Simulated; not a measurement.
# States layer by layer in Sc/Al(111)

The density of states of Sc/Al(111), projected onto the atoms of each layer (LDA, 6 × 6 k-points in the plane). Symbols along the top name the layers, the dashed line is the Fermi level. The brightest or darkest 1 % of values share one colour.

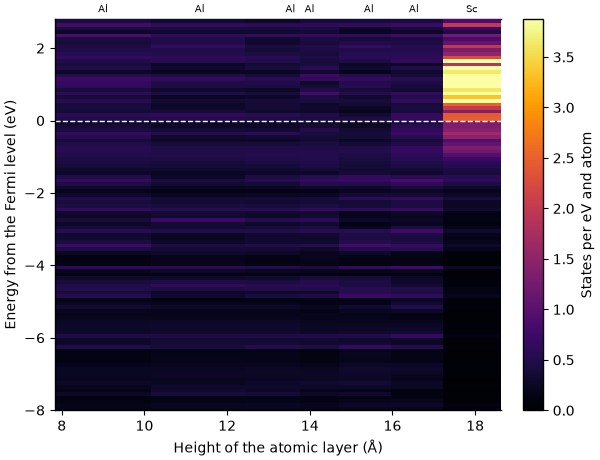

Within 1 eV of the Fermi level the Sc layer at 17.9 Å (one atom a cell, where full layers have four) has the most states, 2.21 per eV and atom, and the Al layers at 11.3, 13.5 and 15.4 Å the fewest, 0.38. There is one Sc atom to 28.4 Å² of surface. Sc sits on the upper face alone, on top of metal atoms; whether it would rather sit elsewhere isn't told here. The lower face is bare. Only some of the empty bands were computed, so the map stops below the last of them and may lack states near its top.

The run (relaxation of atoms and DOS, LDA, ScAl16, 17 atoms, k-mesh 6×6×1, cutoff 420 eV) took 73 s on 4 threads of Arm Neoverse V2, shared host.
